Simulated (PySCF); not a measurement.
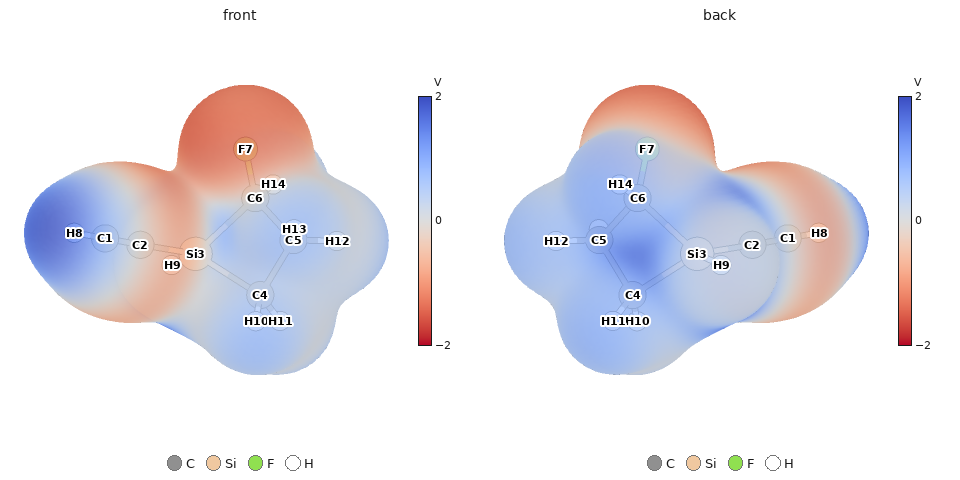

C5H7FSi. The electrostatic potential painted on the density surface at 0.002 e/bohr³, seen from the front and from behind; red is negative and blue positive.

Geometry: GFN2-xTB.

These are results of PBE0/pcSseg-1, SCF density, gas phase, non-relativistic in PySCF, not measurements.

The calculation's input:

```
{"job": {"kind": "nmr", "xc": "PBE0", "basis": "pcSseg-1"}, "charge": 0, "multiplicity": 1}
C      3.204166    -0.105412     0.580642
C      2.043001    -0.132984     0.893080
Si     0.253449    -0.158463     1.335801
C     -0.835635    -1.172551     0.127388
C     -1.278741     0.105963    -0.613936
C     -0.798501     1.166432     0.389525
F     -0.143863     2.226946    -0.214218
H      4.220854    -0.082789     0.310624
H      0.051515    -0.268278     2.780183
H     -0.345585    -1.900733    -0.514212
H     -1.675667    -1.673801     0.605052
H     -2.345469     0.150299    -0.831321
H     -0.731745     0.227784    -1.547891
H     -1.618458     1.617116     0.957142
```

Command:

```sh
OMP_NUM_THREADS=1 python probes_run.py task.json out
```

Question: Where is the surface potential most negative and most positive?

Answer: The most negative region (about −1.4 V) lies over F7, the most positive (about +1.7 V) over H8.

Question: What dipole moment does the calculation give?

Answer: Its dipole moment is 1.73 D.

Run time: the PBE0/pcSseg-1 NMR shielding run behind this (14 atoms in its input) needed 43 s of wall time on one thread of Arm Neoverse N1, with a peak memory of 0.74 GiB. The host was shared with other jobs.
